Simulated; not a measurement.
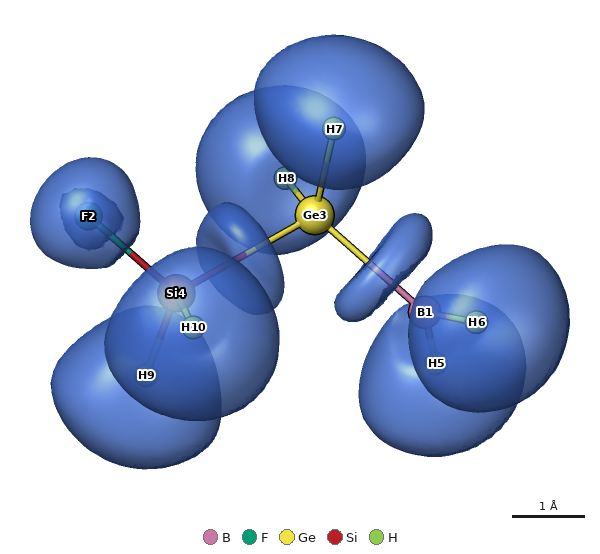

*BFGeH₆Si (SMILES [BH2][GeH2][SiH2]F). Isosurface of the ELF at 0.75 (blue), seen at a tilt. Core shells and regions of very low density are left out.*

Geometry: PBE0-D3(BJ)/def2-SVP.

The calculation used an electronic-structure code, isolated molecule in a Gaussian basis; Kohn-Sham density functional theory, functional PBE0.

```xyz
10

B    -0.6398   -2.1400   -1.4576
F    -0.1602    0.4704    2.7510
Ge    0.1995   -0.6616   -0.3198
Si   -0.8268   -0.7063    1.8385
H    -1.6375   -1.9269   -2.1029
H    -0.1841   -3.2577   -1.4466
H     1.7105   -0.8487   -0.0781
H    -0.0384    0.7566   -0.8753
H    -2.2930   -0.4447    1.7524
H    -0.5935   -2.0087    2.5278
```

What do the ELF domains correspond to?

At this value the surface marks out one region between bonded B–Ge atoms (shared pairs), one region between bonded Ge–Si atoms (shared pairs), six regions around hydrogen nuclei and one region wrapped around F (its valence shell).

Values along some short contacts:
Si–F (1.63 Å): the ELF peaks at about 0.85 in the valence shell of F, 0.6 Å from its nucleus, and is about 0.55 at the midpoint. Ge–B (2.05 Å): the ELF peaks at about 0.95 between the atoms: localised, covalent bonding.

Cost: the run behind this (10 atoms in its input) took 7.5 s (wall time) on 2 threads of Arm Neoverse V2. Launch command: `dft run input.yaml --threads 2 --pin off --max-ram 4350MiB --events-out events.jsonl --progress --plain --runs-dir runs`. The host was shared, so the time is rough. The program was a development build.
